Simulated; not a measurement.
# Abstraction of F: SiH2(SiH3)F + C2HF4O → SiH3(SiH2) + C2HF5O

Species: SiH2(SiH3)F, singlet; C2HF4O `F[C](F)OC(F)F`, doublet; SiH3(SiH2), doublet; C2HF5O ((difluoromethoxy)(trifluoro)methane) `FC(F)OC(F)(F)F`, singlet. A radical takes F: the energy is the difference in strength between the Si–F bond broken and the C–F bond made.

Shapes, held fixed at every level: PBE0-D4/def2-TZVP. Flexible molecules stand in one conformer, not always the lowest. Programs: an electronic-structure code. Electronic energies: no zero-point or thermal term.

```json
{"level": "r2SCAN-D4/def2-TZVPP", "kind": "meta-GGA", "ΔE (kJ/mol)": "+71.1", "less CCSD(T)/CBS estimate": "-5.2", "core time (sum over the molecules)": "65 s"}
{"level": "PBE0-D4/def2-TZVPP", "kind": "global hybrid", "ΔE (kJ/mol)": "+64.2", "less CCSD(T)/CBS estimate": "-12.1", "core time (sum over the molecules)": "47 s"}
{"level": "wB97M-V/def2-TZVPP", "kind": "range-separated hybrid", "ΔE (kJ/mol)": "+67.7", "less CCSD(T)/CBS estimate": "-8.6", "core time (sum over the molecules)": "2.4 min"}
{"level": "wB97X-V/def2-TZVPP", "kind": "range-separated hybrid", "ΔE (kJ/mol)": "+73.7", "less CCSD(T)/CBS estimate": "-2.6", "core time (sum over the molecules)": "1.8 min"}
{"level": "MP2/def2-TZVPP", "kind": "perturbation theory", "ΔE (kJ/mol)": "+71.1", "less CCSD(T)/CBS estimate": "-5.2", "core time (sum over the molecules)": "–"}
{"level": "CCSD(T)/def2-TZVPP", "kind": "coupled cluster or CI", "ΔE (kJ/mol)": "+67.2", "less CCSD(T)/CBS estimate": "-9.1", "core time (sum over the molecules)": "3.6 min"}
{"level": "CCSD/def2-TZVPP", "kind": "coupled cluster or CI", "ΔE (kJ/mol)": "+70.1", "less CCSD(T)/CBS estimate": "-6.2", "core time (sum over the molecules)": "–"}
{"level": "CCSD(T)/CBS estimate", "kind": "coupled cluster or CI", "ΔE (kJ/mol)": "+76.3", "less CCSD(T)/CBS estimate": "0.0", "core time (sum over the molecules)": "5.2 min"}
```

The highest level, CCSD(T)/CBS estimate, gives ΔE = +76.3 kJ/mol; the levels span +64.2 to +76.3. The column of differences is taken from that level and isn't an error. No measured value is set beside it here. Open shells run unrestricted unless RO is named. The CBS estimate extrapolates MP2 from def2-TZVPP and def2-QZVPP and adds CCSD(T) − MP2 in the triple-zeta set, cores frozen. Core time is wall time times threads, on shared x86 and Arm servers, and rough.

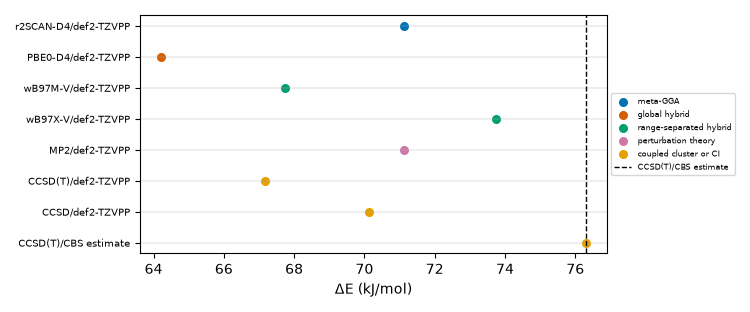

The values of the table, level by level.

Wall times, where recorded: PBE0-D4/def2-TZVPP single point (4 runs, 7 to 9 atoms), 1.9 to 9 s each on 2 threads; r2SCAN-D4/def2-TZVPP single point (4 runs, 7 to 9 atoms), 2.5 to 12 s each on 2 threads; wB97X-V/def2-TZVPP single point (4 runs, 7 to 9 atoms), 3.8 to 20 s each on 2 threads; wB97M-V/def2-TZVPP single point (4 runs, 7 to 9 atoms), 4.7 to 28 s each on 2 threads; CCSD(T)/def2-TZVPP single point (4 runs, 7 to 9 atoms), 13 to 49 s each on 2 threads, plus one NVIDIA H100 GPU for 2 of the runs; PBE0-D4/def2-TZVP vibrational analysis (2 runs, 7 to 8 atoms), 40 to 85 s each on 2 threads. They ran on 2 threads of AMD EPYC 7R13 (where recorded), plus one NVIDIA H100 GPU for 2 of the runs. This isn't a like-for-like benchmark. Some hosts and some GPUs were shared, and the program was a development build.
